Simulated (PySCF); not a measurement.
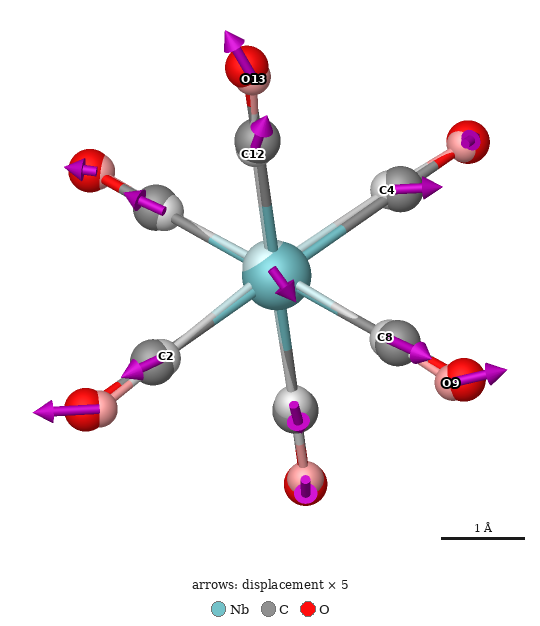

This is a relaxation of NbC6O6 (charge −1). The starting structure is drawn faded, the final one solid; purple arrows show the displacements, 5 times their true length. The two geometries are superimposed by the best rigid fit.

A ball-and-stick model, seen from a free direction.

The start comes from GFN2-xTB. Its atoms were then displaced at random by about 0.03 Å.

Level of theory: PySCF 2.14.0, density-fitted response routines, PBE0-D3(BJ)/def2-SVP geometry optimisation, gas phase. 

What did the optimiser do to the structure, and how much energy did it gain?

The largest move after the best rigid fit is that of an O atom, 0.16 Å. Largest moves by element: O 0.16 Å, C 0.15 Å, Nb 0.10 Å. Near-neighbour distances that change, for instance: C–Nb 1.937 → 2.119 Å, C–Nb 2.001 → 2.119 Å, C–Nb 2.033 → 2.120 Å, C–O 1.214 → 1.156 Å. Bond angles that change, for instance: Nb–C–O 172.8° → 179.9°, C–Nb–C 174.2° → 179.8°, C–Nb–C 85.1° → 90.0°. Over 8 geometry steps the energy falls by 32.7 kcal/mol.

Limits of the set-up: the basis has no diffuse functions, which an anion needs.

The PBE0-D3(BJ)/def2-SVP geometry optimisation behind this (13 atoms in its input) took 6.7 min of wall time on one thread of AMD EPYC, with a peak memory of 1.2 GiB. The host was shared, so the time is rough.
